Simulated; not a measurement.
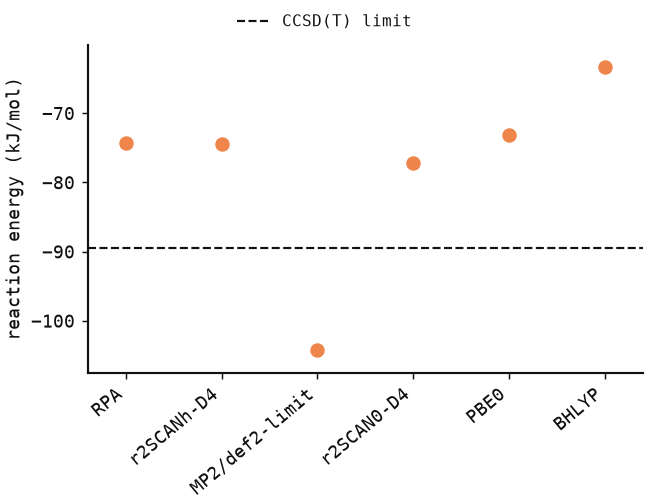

Electronic reaction energy of C₃H₅F (FC1CC1) + SiH₄ ([SiH4]) → C₃H₈Si ([SiH3]C1CC1) + HF (F) (SMILES in brackets) at several levels (functionals in def2-TZVPP unless a basis is named), isolated molecules at PBE0-D4 triple-zeta geometries, minima by their frequencies, no zero-point or thermal terms. The line is frozen-core CCSD(T) at the basis limit (MP2 extrapolated from triple and quadruple zeta, plus CCSD(T) less MP2 in a smaller set). RPA holds a correlation term that converges slowly with the basis, so part of the distance to the limit is basis error. No dispersion term is added to PBE0 and BHLYP. The limit lies 6.7 kJ/mol from CCSD(T)/def2-TZVPP, so the line itself is uncertain by a part of that.

Which level comes closest to the line (CCSD(T) limit), and which misses most?

Closest r2SCAN0-D4 (−77.3 kJ/mol), against −89.5 kJ/mol; farthest BHLYP (−63.4 kJ/mol).

Give the values.

| level | kJ/mol | less CCSD(T) limit |
| --- | --- | --- |
| RPA | −74.3 | 15.2 |
| r2SCANh-D4 | −74.5 | 15.0 |
| MP2/def2-limit | −104.3 | −14.8 |
| r2SCAN0-D4 | −77.3 | 12.2 |
| PBE0 | −73.1 | 16.3 |
| BHLYP | −63.4 | 26.1 |
| CCSD(T) limit | −89.5 | 0.0 |
